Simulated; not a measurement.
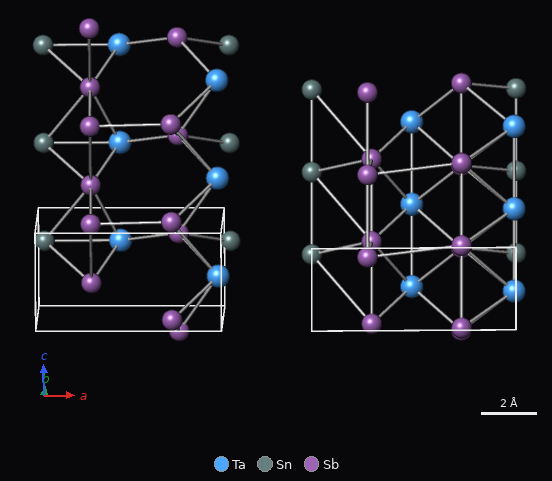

Two geometries of crystalline Ta$_{2}$SnSb$_{4}$ (built on the K2PdCl4-123 type type), drawn at one scale. One is the start of a relaxation, the other its converged end. The picture is a ball-and-stick view of the cell of the calculation, repeated 1 × 1 × 3 with one cell outlined, seen along the b axis.

Computed with DFT, PBEsol, plane waves, PAW. Set-up: plane-wave cutoff 420 eV; k-point mesh 2 × 2 × 6; occupations fermi dirac; smearing width 0.05 eV; no spin polarisation; cell and atoms relaxed; force threshold 0.01 eV/Å; at most 120 steps.

Q: Which one is relaxed?

A: The left one is the relaxed one. Case: shaken. The atom that moves furthest relative to the cell is the Sn atom (0.98 Å in a general direction near −c). By element the largest moves are Sn 0.98 Å, Sb 0.80 Å, Ta 0.65 Å. The volume changes by +0.4 %, with a 7.441 → 6.773 Å (−9.0 %), b 7.306 → 6.966 Å (−4.7 %), c 3.002 → 3.593 Å (+19.7 %), α 88.6° → 75.2°, β 89.6° → 90.2°, γ 89.7° → 87.5°. Near-neighbour distances that change, for instance: Sb–Ta 3.007 → 4.626 Å, Sb–Ta 3.402 → 4.642 Å, Sn–Ta 4.043 → 2.928 Å, Sn–Ta 3.826 → 2.778 Å. New near contacts form, among them: Sn–Ta (3.83 → 2.78 Å), Sn–Ta (4.04 → 2.93 Å). Near contacts open, among them: Sb–Ta (3.01 → 4.63 Å). Among the angles between lasting bonds that change: Sb–Sn–Sb 162.0° → 106.3°, Ta–Sb–Sn 84.4° → 124.6°, Ta–Sb–Ta 178.8° → 141.0°. The space group stays P1 (No. 1). Over 19 accepted moves (24 points after the start) the energy falls by 366 meV per atom. The largest force component goes from 1.7 to 0.0063 eV/Å. The pressure goes from 3.53 to −0.01 GPa. The line search rejected the trial steps at points 13, 15, 17 of the run, counted from 0. The SCF was repeated twice at an unchanged geometry on a basis and grid sized afresh for the cell, which shifted the energy by 9.8 meV per atom at most.

Limits of the set-up: the k-point mesh may be coarse for a cell with partly filled bands.

Time and hardware: the PBEsol relaxation behind this (7 atoms in its input) took 2.1 min of wall time on 4 threads of Arm Neoverse V1, with a peak memory of 0.59 GiB. The command was `dft run input.yaml --threads 4 --pin off --max-ram 4608MiB --backend cpu --events-out ev --progress --plain --runs-dir out`. The host was shared, so the time is rough. The program was a development build.
